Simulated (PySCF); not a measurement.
C₃H₁₀O₂Si, SMILES CC(C)O[SiH2]O, geometry in Å:

```xyz
16

C     -1.4682    -1.2539    -0.3738
C     -0.6310    -0.1368     0.2176
C     -1.3298     1.2107     0.1595
O      0.5899    -0.0832    -0.4953
Si     2.0577     0.4341     0.0752
O      3.2568    -0.5271    -0.5392
H     -1.6832    -1.0446    -1.4329
H     -2.4222    -1.3599     0.1639
H     -0.9269    -2.2096    -0.3179
H     -0.4204    -0.3771     1.2800
H     -0.7123     1.9957     0.6232
H     -1.5137     1.4952    -0.8881
H     -2.2942     1.1810     0.6889
H      2.3984     1.8023    -0.3908
H      1.9831     0.3788     1.5718
H      3.1461    -1.4750    -0.4191
```

GIAO shifts, mPW1PW91/pcSseg-2 with PySCF, at a PBE0-D3(BJ)/def2-SVP geometry (no frequency check), against TMS for ¹³C and H₂O for ¹⁷O computed at the same level (¹⁷O: a single water molecule, while the usual scale starts at liquid water and gives values some tens of ppm lower). Gas phase, fully decoupled, line heights follow the number of nuclei, widths are arbitrary (no quadrupolar broadening); values of one conformer, averaged over nuclei that symmetry or rotation about single bonds exchange, these motions taken as fast; other conformers aren't averaged in.

Question: Which ¹³C signals does it give?

Answer: 2 signals.


```csv
δ (ppm),nuclei,atoms
72.0,1,C2
28.2,2,"C1, C3"
```

Question: Which ¹⁷O signals does it give?

Answer: 2 signals.


```
δ (ppm)  nuclei  atoms
   98.5       1     O4
   53.1       1     O6
```

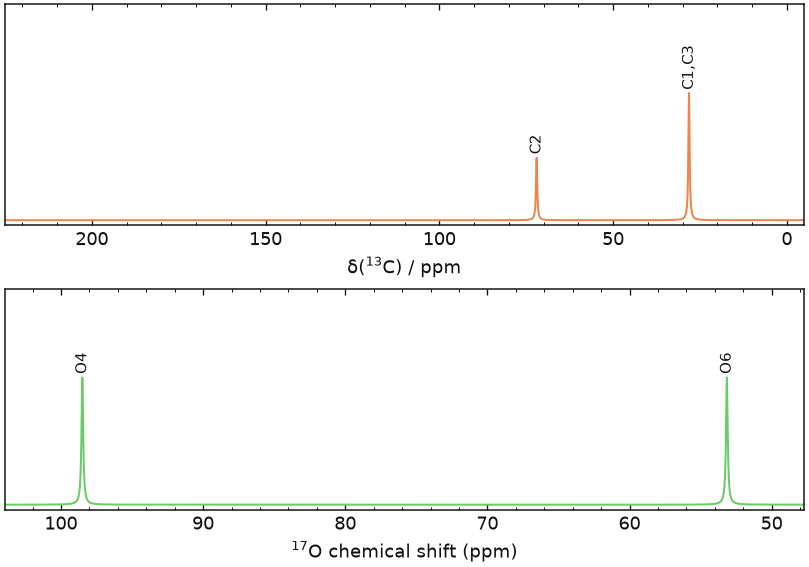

Run time: the mPW1PW91/pcSseg-2 NMR shielding run behind this (16 atoms in its input) took 2.2 min of wall time on one thread of Arm Neoverse N1, with a peak memory of 1.5 GiB. The host was shared, so the time is rough.
